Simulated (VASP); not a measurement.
# A VASP study of GaAs (PBE): structure first, properties next, part 4 of 5

Aim: relax GaAs with PBE, compute its properties on that cell and hold them against experiment. The start is a cell from a database of measured crystal structures.

VASP 6.6.1, plane waves and PAW; the level of theory is named at each step.

So far, gap on the k-mesh (eV): step 2 (full relaxation (PBE)) 0.160; step 3 (second relaxation) 0.160; step 6 (density of states (PBE)) 0.163; step 7 (vibrations at Γ (PBE)) 0.163; step 8 (optical spectrum (PBE)) 0.163. The relaxed cell has a = 5.745 Å (conventional setting).

## 9. Band structure (PBE + SOC)

This step: PBE, spin-orbit coupling; plane waves and PAW (Ga_d, As) (VASP 6.6.1).

Levels along the symmetry lines show where the bands peak and cross; KPOINTS_OPT computes them in the converged potential. Spin-orbit coupling needs spinors and the noncollinear program, where each band holds one electron.

The input, INCAR:

```
SYSTEM = GaAs
PREC = Accurate
ENCUT = 400
EDIFF = 1E-06
NELM = 100
ISMEAR = 0
SIGMA = 0.05
LREAL = .FALSE.
ALGO = Normal
GGA = PE
LNONCOLLINEAR = .TRUE.
MAGMOM = 0 0 0 0 0 0
NBANDS = 30
GGA_COMPAT = .FALSE.
LASPH = .TRUE.
LSORBIT = .TRUE.
LORBIT = 11
LWAVE = .FALSE.
LCHARG = .FALSE.
KPAR = 2
```

The input, POSCAR:

```
GaAs
1.0
    0.0000000000      2.8722583366      2.8722583366
    2.8722583366      0.0000000000      2.8722583366
    2.8722583366      2.8722583366      0.0000000000
Ga As
1 1
Direct
    0.0000000000      0.0000000000      0.0000000000
    0.2500000000      0.2500000000      0.2500000000
```

The input, KPOINTS:

```
Automatic mesh
0
Gamma
5 5 5
0 0 0
```

The input, KPOINTS_OPT:

```
Line mode
16
Line-mode
Reciprocal
  0.00000000   0.00000000   0.00000000 GAMMA
  0.50000000   0.00000000   0.50000000 X

  0.50000000   0.00000000   0.50000000 X
  0.50000000   0.25000000   0.75000000 W

  0.50000000   0.25000000   0.75000000 W
  0.37500000   0.37500000   0.75000000 K

  0.37500000   0.37500000   0.75000000 K
  0.00000000   0.00000000   0.00000000 GAMMA

  0.00000000   0.00000000   0.00000000 GAMMA
  0.50000000   0.50000000   0.50000000 L

  0.50000000   0.50000000   0.50000000 L
  0.62500000   0.25000000   0.62500000 U

  0.62500000   0.25000000   0.62500000 U
  0.50000000   0.25000000   0.75000000 W

  0.50000000   0.25000000   0.75000000 W
  0.50000000   0.50000000   0.50000000 L

  0.50000000   0.50000000   0.50000000 L
  0.37500000   0.37500000   0.75000000 K

  0.62500000   0.25000000   0.62500000 U
  0.50000000   0.00000000   0.50000000 X
```

PAW data sets: Ga_d and As (PBE family, release 64).

Command:

```bash
> mpirun -np 2 vasp_ncl
```

What it wrote:

```text
[... set-up lines as in an earlier step ...]
 entering main loop
       N       E                     dE             d eps       ncg     rms          rms(c)
DAV:   1     0.117215344650E+03    0.11722E+03   -0.71178E+03   902   0.140E+03
DAV:   2     0.689681612308E+01   -0.11032E+03   -0.10418E+03   866   0.379E+02
DAV:   3    -0.792844912030E+01   -0.14825E+02   -0.14650E+02  1010   0.105E+02
DAV:   4    -0.838278646048E+01   -0.45434E+00   -0.45361E+00   964   0.203E+01
DAV:   5    -0.839076491284E+01   -0.79785E-02   -0.79775E-02  1004   0.262E+00    0.279E+00
DAV:   6    -0.824431198741E+01    0.14645E+00   -0.19141E-01  1216   0.819E+00    0.161E+00
DAV:   7    -0.822794959254E+01    0.16362E-01   -0.95334E-02   918   0.214E+00    0.598E-01
DAV:   8    -0.822928609518E+01   -0.13365E-02   -0.16248E-02  1058   0.194E+00    0.124E-01
DAV:   9    -0.822952029522E+01   -0.23420E-03   -0.24492E-03  1010   0.991E-01    0.713E-02
DAV:  10    -0.822957730987E+01   -0.57015E-04   -0.31336E-04   998   0.163E-01    0.327E-02
DAV:  11    -0.822965273521E+01   -0.75425E-04   -0.10753E-04   948   0.125E-01    0.143E-02
DAV:  12    -0.822965735677E+01   -0.46216E-05   -0.33856E-05   976   0.666E-02    0.549E-03
DAV:  13    -0.822965757887E+01   -0.22210E-06   -0.24560E-06   962   0.129E-02
   1 F= -.82296576E+01 E0= -.82294259E+01  d E =-.463397E-03  mag=    -0.0000     0.0000    -0.0000
 Start KPOINTS_OPT (optional k-point list driver)
k-point batch [1-14\160]
       N       E                     dE             ncg
DAV:   1     0.134744503055E+03   -0.25636E+04      924
DAV:   2    -0.144539981715E+04   -0.15801E+04      902
DAV:   3    -0.165953457403E+04   -0.21413E+03     1050
DAV:   4    -0.166631681632E+04   -0.67822E+01      982
DAV:   5    -0.166643225920E+04   -0.11544E+00     1016
DAV:   6    -0.166643752554E+04   -0.52663E-02     1236
DAV:   7    -0.166643755693E+04   -0.31386E-04     1066
DAV:   8    -0.166643755732E+04   -0.39398E-06      746
[...]
k-point batch [155-160\160]
       N       E                     dE             ncg
DAV:   1     0.437111972268E+04   -0.33270E+04      388
DAV:   2     0.373811410264E+04   -0.63301E+03      368
DAV:   3     0.366261180220E+04   -0.75502E+02      460
DAV:   4     0.366077495145E+04   -0.18369E+01      472
DAV:   5     0.366074578886E+04   -0.29163E-01      422
DAV:   6     0.366074441501E+04   -0.13738E-02      608
DAV:   7     0.366074441011E+04   -0.49023E-05      456
DAV:   8     0.366074441004E+04   -0.76940E-07      408
```

The job ended after 2.1 min (2 MPI ranks of Intel Xeon Platinum 8488C (Sapphire Rapids), shared host; peak memory 0.48 GiB).

Parts of OUTCAR (step 9):

```text
   k-points           NKPTS =     14   k-points in BZ     NKDIM =     14   number of bands    NBANDS=     30

   NELECT =      18.0000    total number of electrons

 E-fermi :   3.6571

 k-point     1 :       0.0000    0.0000    0.0000
  band No.  band energies     occupation
    ...
     14       3.2976      1.00000
     15       3.6207      0.84834
     16       3.6207      0.84834
     17       3.6207      0.84834
     18       3.6207      0.84834
     19       3.6753      0.30333
     20       3.6753      0.30333
     21       7.0920      0.00000
     22       7.0920      0.00000
     23       7.2751      0.00000
    ...

  Total        0.0300638      0.0300638      0.0300638      0.0000000      0.0000000     -0.0000000
  in kB        1.0163746      1.0163746      1.0163746      0.0000000      0.0000000     -0.0000000
  external PRESSURE =       1.0163746 kB  Pullay stress =       0.0000000 kB

 POSITION                                       TOTAL-FORCE (eV/Angst)
 -----------------------------------------------------------------------------------
      0.00000      0.00000      0.00000        -0.000000      0.000000     -0.000000
      1.43613      1.43613      1.43613         0.000000     -0.000000      0.000000
 -----------------------------------------------------------------------------------
    total drift:                                0.000000      0.000000      0.000000

  FREE ENERGIE OF THE ION-ELECTRON SYSTEM (eV)
  ---------------------------------------------------
  free  energy   TOTEN  =        -8.2296575789 eV

  energy  without entropy=       -8.2291941822  energy(sigma->0) =       -8.22942588

 Spin-Orbit-Coupling matrix elements
 Ion:    1  E_soc:     -0.0116029
 Ion:    2  E_soc:     -0.0245226

 magnetization (x)
# of ion       s       p       d       tot
------------------------------------------
    1        0.000   0.000  -0.000  -0.000
    2       -0.000  -0.000   0.000  -0.000
--------------------------------------------------
tot         -0.000  -0.000  -0.000  -0.000

 magnetization (y)
# of ion       s       p       d       tot
------------------------------------------
    1        0.000   0.000   0.000   0.000
    2        0.000  -0.000   0.000  -0.000
--------------------------------------------------
tot          0.000  -0.000   0.000  -0.000

 magnetization (z)
# of ion       s       p       d       tot
------------------------------------------
    1       -0.000   0.000   0.000  -0.000
    2        0.000   0.000  -0.000   0.000
--------------------------------------------------
tot         -0.000   0.000  -0.000   0.000

[... 6 parts as in an earlier step ...]

[... 10 further parts left out ...]
```

LASPH is switched on together with spin-orbit coupling, so the change from the scalar run holds both.

This step gave:

* SCF cycles: 13
* bands: 30
* irreducible k-points: 14
* free energy (TOTEN): -8.230 eV
* energy at zero smearing: -8.229 eV
* Fermi energy: 3.657 eV
* pressure: 0.1016 GPa
* least gap on mesh and path: 0.05460 eV
* least direct gap on mesh and path: 0.05460 eV

On-site spin-orbit energy by atom:

```
atom  on-site spin-orbit energy (eV)
 Ga1                         -0.0116
 As2                         -0.0245
```

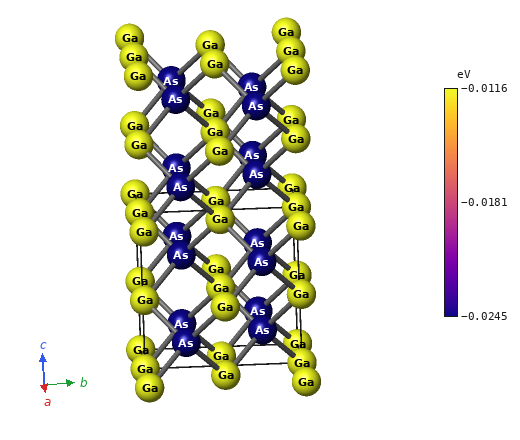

Atoms coloured by on-site spin-orbit energy. Bonds to atoms that aren't drawn are left out. 2×1×2 conventional cells are drawn. Some periodic images of atoms are drawn too.

Electronic bands along the path, in eV, zero at the valence-band top; v1 is the highest filled band, c1 the lowest empty one:

```
    point     v4     v3     v2     v1    c1    c2    c3    c4
        Γ   0.00   0.00   0.00   0.00  0.05  0.05  3.47  3.47
        X  -2.67  -2.67  -2.59  -2.59  1.43  1.43  1.56  1.56
        W  -3.49  -3.37  -3.25  -3.22  4.19  4.36  4.58  4.60
        K  -3.76  -3.70  -2.23  -2.23  1.86  1.87  4.38  4.44
        Γ   0.00   0.00   0.00   0.00  0.05  0.05  3.47  3.47
        L  -1.28  -1.28  -1.08  -1.08  0.75  0.75  4.45  4.45
        U  -3.76  -3.70  -2.23  -2.23  1.86  1.87  4.38  4.44
        W  -3.49  -3.37  -3.25  -3.22  4.19  4.36  4.58  4.60
        L  -1.28  -1.28  -1.08  -1.08  0.75  0.75  4.45  4.45
        K  -3.76  -3.70  -2.23  -2.23  1.86  1.87  4.38  4.44
jump to U  -3.76  -3.70  -2.23  -2.23  1.86  1.87  4.38  4.44
        X  -2.67  -2.67  -2.59  -2.59  1.43  1.43  1.56  1.56
```

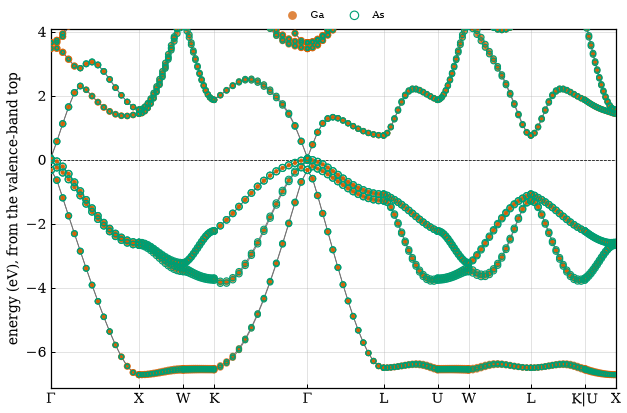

Electronic bands along the path; dots are coloured as in the legend, and their area grows with the weight.

The gap moves by -0.11 eV against PBE, which ran on another mesh.

## 10. Starting orbitals for the hybrid

This step: PBE; plane waves and PAW (Ga_d, As) (VASP 6.6.1).

A hybrid converges badly from random orbitals, so a cheap semilocal run writes a WAVECAR on the same mesh first.

The input, INCAR:

```
SYSTEM = GaAs
PREC = Accurate
ENCUT = 400
EDIFF = 1E-05
NELM = 100
ISMEAR = 0
SIGMA = 0.05
LREAL = .FALSE.
ALGO = Normal
GGA = PE
NBANDS = 15
LORBIT = 11
LWAVE = .TRUE.
LCHARG = .FALSE.
KPAR = 2
```

POSCAR is that of step 9.

The input, KPOINTS:

```
Automatic mesh
0
Gamma
4 4 4
0 0 0
```

Command:

```bash
> mpirun -np 2 vasp_std
```

What it wrote:

```text
[... set-up lines as in an earlier step ...]
 entering main loop
       N       E                     dE             d eps       ncg     rms          rms(c)
DAV:   1     0.698525592434E+02    0.69853E+02   -0.79979E+03   256   0.148E+03
DAV:   2    -0.329090643053E+01   -0.73143E+02   -0.70649E+02   261   0.259E+02
DAV:   3    -0.820536199200E+01   -0.49145E+01   -0.48946E+01   310   0.605E+01
DAV:   4    -0.827410977250E+01   -0.68748E-01   -0.68739E-01   268   0.803E+00
DAV:   5    -0.827531255329E+01   -0.12028E-02   -0.12027E-02   324   0.950E-01    0.284E+00
DAV:   6    -0.811319978488E+01    0.16211E+00   -0.25563E-01   345   0.833E+00    0.171E+00
DAV:   7    -0.809413915726E+01    0.19061E-01   -0.73656E-02   325   0.188E+00    0.585E-01
DAV:   8    -0.809570483371E+01   -0.15657E-02   -0.12247E-02   282   0.134E+00    0.102E-01
DAV:   9    -0.809625380358E+01   -0.54897E-03   -0.12406E-03   289   0.486E-01    0.585E-02
DAV:  10    -0.809634813599E+01   -0.94332E-04   -0.93548E-05   325   0.899E-02    0.320E-02
DAV:  11    -0.809642310871E+01   -0.74973E-04   -0.10881E-04   261   0.836E-02    0.435E-03
DAV:  12    -0.809642323113E+01   -0.12243E-06   -0.21188E-06   232   0.194E-02
   1 F= -.80964232E+01 E0= -.80963426E+01  d E =-.161210E-03
 writing wavefunctions
```

The job ended after 4 s (2 MPI ranks; peak memory 0.27 GiB).

From OUTCAR (step 10):

```text
   k-points           NKPTS =      8   k-points in BZ     NKDIM =      8   number of bands    NBANDS=     15

   NELECT =      18.0000    total number of electrons

 E-fermi :   3.6274

 k-point     1 :       0.0000    0.0000    0.0000
  band No.  band energies     occupation
    ...
      5     -11.1781      2.00000
      6      -8.8522      2.00000
      7       3.5450      1.98033
      8       3.5450      1.98033
      9       3.5450      1.98033
     10       3.6942      0.05901
     11       7.2200      0.00000
     12       7.2200      0.00000
     13       7.2200      0.00000
     14      10.9765      0.00000
    ...

  Total        0.0586223      0.0586223      0.0586223      0.0000000      0.0000000      0.0000000
  in kB        1.9818586      1.9818586      1.9818586      0.0000000      0.0000000      0.0000000
  external PRESSURE =       1.9818586 kB  Pullay stress =       0.0000000 kB

  FREE ENERGIE OF THE ION-ELECTRON SYSTEM (eV)
  ---------------------------------------------------
  free  energy   TOTEN  =        -8.0964232311 eV

  energy  without entropy=       -8.0962620208  energy(sigma->0) =       -8.09634263

[... 7 parts as in an earlier step ...]

[... 10 further parts left out ...]
```

A gap read on the k-mesh alone can miss the band edges.

This step gave:

* SCF cycles: 12
* bands: 15
* irreducible k-points: 8
* free energy (TOTEN): -8.096 eV
* energy at zero smearing: -8.096 eV
* Fermi energy: 3.627 eV
* pressure: 0.1982 GPa
* gap on the k-mesh: 0.1492 eV
* least direct gap on the k-mesh: 0.1492 eV

## 11. Bands along the symmetry lines (HSE06)

This step: HSE06; plane waves and PAW (Ga_d, As) (VASP 6.6.1).

HSE06 mixes in a quarter of exact exchange at short range, at far higher cost; in semiconductors this cures much of the gap error, while metals seldom gain.

The input, INCAR:

```
SYSTEM = GaAs
PREC = Accurate
ENCUT = 400
EDIFF = 1E-06
NELM = 100
ISMEAR = 0
SIGMA = 0.05
LREAL = .FALSE.
ALGO = Normal
LHFCALC = .TRUE.
AEXX = 0.25
GGA = PE
HFSCREEN = 0.2
LASPH = .TRUE.
NBANDS = 15
PRECFOCK = Fast
LORBIT = 11
LWAVE = .FALSE.
LCHARG = .FALSE.
KPAR = 2
```

POSCAR is that of step 10.

KPOINTS is that of step 10.

KPOINTS_OPT, as its differences from that of step 9:

```diff
@@ -1,3 +1,3 @@
 Line mode
-16
+6
 Line-mode
```

The WAVECAR or CHGCAR of an earlier step is read.

Command:

```bash
> mpirun -np 2 vasp_std
```

What it wrote:

```text
[banner, memory and clock lines left out]
running    2 mpi-ranks, on    1 nodes
 distrk:  each k-point on    1 cores,    2 groups
 distr:  one band on    1 cores,    1 groups

 POSCAR found type information on POSCAR GaAs
 POSCAR found :  2 types and       2 ions
 LDA part: xc-table for (Slater+PW92), standard interpolation
 found WAVECAR, reading the header
 POSCAR, INCAR and KPOINTS ok, starting setup
 FFT: planning ... GRIDC
 FFT: planning ... GRID_SOFT
 FFT: planning ... GRID
 reading WAVECAR
 the WAVECAR file was read successfully
 initial charge from wavefunction
 entering main loop
       N       E                     dE             d eps       ncg     rms          rms(c)
DAV:   1    -0.973706147967E+01   -0.97371E+01   -0.72418E-01   367   0.156E+01    0.217E+00
DAV:   2    -0.973466664441E+01    0.23948E-02   -0.48738E-02   328   0.334E+00    0.147E+00
DAV:   3    -0.973242536966E+01    0.22413E-02   -0.52772E-03   324   0.119E+00    0.871E-01
DAV:   4    -0.973184884897E+01    0.57652E-03   -0.74814E-04   318   0.305E-01    0.493E-01
DAV:   5    -0.973168808778E+01    0.16076E-03   -0.14097E-04   275   0.968E-02    0.282E-01
DAV:   6    -0.973164218395E+01    0.45904E-04   -0.29647E-05   289   0.468E-02    0.159E-01
DAV:   7    -0.973162618536E+01    0.15999E-04   -0.62544E-06   303   0.228E-02    0.885E-02
DAV:   8    -0.973162074452E+01    0.54408E-05   -0.20606E-06   289   0.112E-02    0.485E-02
DAV:   9    -0.973161897270E+01    0.17718E-05   -0.68651E-07   183   0.571E-03    0.269E-02
DAV:  10    -0.973161847632E+01    0.49638E-06   -0.35949E-07   190   0.440E-03
   1 F= -.97316185E+01 E0= -.97316185E+01  d E =-.380789E-13
 Start KPOINTS_OPT (optional k-point list driver)
k-point batch [1-8\60]
       N       E                     dE             ncg
DAV:   1    -0.420911936512E+03   -0.33128E+04      240
DAV:   2    -0.120739837795E+04   -0.78649E+03      247
DAV:   3    -0.126782655352E+04   -0.60428E+02      282
DAV:   4    -0.126937500041E+04   -0.15484E+01      332
DAV:   5    -0.126939315738E+04   -0.18157E-01      324
DAV:   6    -0.126939353203E+04   -0.37465E-03      366
DAV:   7    -0.126939353537E+04   -0.33383E-05      271
DAV:   8    -0.126939353544E+04   -0.66363E-07      267
[...]
k-point batch [57-60\60]
       N       E                     dE             ncg
DAV:   1     0.205969799049E+04   -0.25244E+04      120
DAV:   2     0.169098165835E+04   -0.36872E+03      141
DAV:   3     0.166716143958E+04   -0.23820E+02      141
DAV:   4     0.166664705003E+04   -0.51439E+00      155
DAV:   5     0.166663857439E+04   -0.84756E-02      162
DAV:   6     0.166663823648E+04   -0.33790E-03      186
DAV:   7     0.166663823092E+04   -0.55655E-05      162
DAV:   8     0.166663823072E+04   -0.19261E-06      152
```

Run time: 5 min. Hardware: 2 MPI ranks; peak memory 0.49 GiB; 10 min of CPU time.

From OUTCAR (step 11):

```text
   k-points           NKPTS =      8   k-points in BZ     NKDIM =     64   number of bands    NBANDS=     15

   NELECT =      18.0000    total number of electrons

  exchange ACFDT corr.  =         0.00000000  see jH, gK, PRB 81, 115126

 E-fermi :   3.3271

 k-point     1 :       0.0000    0.0000    0.0000
  band No.  band energies     occupation
    ...
      5     -14.1905      2.00000
      6     -10.5073      2.00000
      7       3.0807      2.00000
      8       3.0808      2.00000
      9       3.0808      2.00000
     10       4.1628      0.00000
     11       7.6236      0.00000
     12       7.6236      0.00000
     13       7.6236      0.00000
     14      11.5291      0.00000
    ...

 POSITION                                       TOTAL-FORCE (eV/Angst)
 -----------------------------------------------------------------------------------
      0.00000      0.00000      0.00000         0.000000      0.000000      0.000000
      1.43613      1.43613      1.43613        -0.000000     -0.000000     -0.000000
 -----------------------------------------------------------------------------------
    total drift:                                0.000019     -0.000010      0.000012

  FREE ENERGIE OF THE ION-ELECTRON SYSTEM (eV)
  ---------------------------------------------------
  free  energy   TOTEN  =        -9.7316184763 eV

  energy  without entropy=       -9.7316184763  energy(sigma->0) =       -9.73161848

[... 7 parts as in an earlier step ...]

[... 9 further parts left out ...]
```

The k-mesh is coarse for exact exchange; levels may shift by about 0.1 eV on a finer one. The PAW data sets were made with PBE, which is usual practice but a small mismatch for other functionals.

This step gave:

* SCF cycles: 10
* free energy (TOTEN): -9.732 eV
* Fermi energy: 3.327 eV
* least gap on mesh and path: 1.082 eV
* least direct gap on mesh and path: 1.082 eV

Electronic bands along the path, in eV, zero at the valence-band top; v1 is the highest filled band, c1 the lowest empty one:

```
    point     v3     v2     v1    c1    c2     c3     c4
        Γ   0.00   0.00   0.00  1.08  4.54   4.54   4.54
        X  -7.14  -2.73  -2.73  2.19  2.39  11.14  11.14
        W  -6.95  -3.58  -3.35  5.41  5.45   6.25   6.86
        K  -6.94  -3.90  -2.29  2.70  5.42   8.84   8.98
        Γ   0.00   0.00   0.00  1.08  4.54   4.54   4.54
        L  -6.92  -1.16  -1.16  1.66  5.46   5.46   8.63
        U  -6.94  -3.90  -2.29  2.70  5.42   8.84   8.98
        W  -6.95  -3.58  -3.35  5.41  5.45   6.25   6.86
        L  -6.92  -1.16  -1.16  1.66  5.46   5.46   8.63
        K  -6.94  -3.90  -2.29  2.70  5.42   8.84   8.98
jump to U  -6.94  -3.90  -2.29  2.70  5.42   8.84   8.98
        X  -7.14  -2.73  -2.73  2.19  2.39  11.14  11.14
```

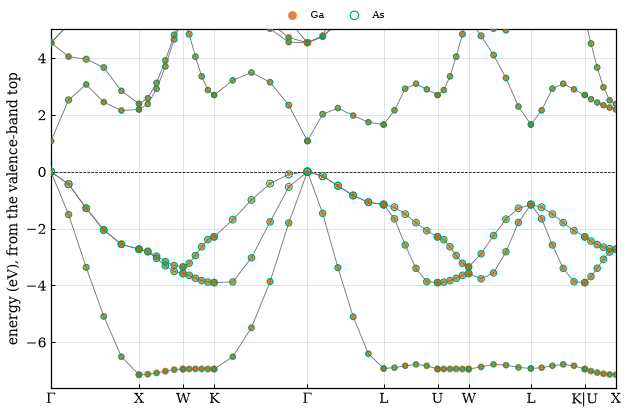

Electronic bands along the path; dots are coloured as in the legend, and their area grows with the weight.

The gap moves by +0.92 eV against PBE, which ran on another mesh.

[end of part 4 of 5]

[Lines on the potential files, build, host, timing and source positions are cut from VASP's logs without a mark.]

[Logs are printed without paths, hosts, clocks, repeated set-up lines and the standing remarks that a program may print on its own settings, such as how far it seeks lower states.]

[Hosts, paths, dates, database ids (printed as entryN), source tags and the programs' standing remarks are cut or masked in the printed files.]

[A measured line is paired with the nearest computed mode of its activity, which favours agreement.]

[In band tables of VASP the shares of atoms and orbitals are scaled to a sum of 1 inside the atoms' spheres.]
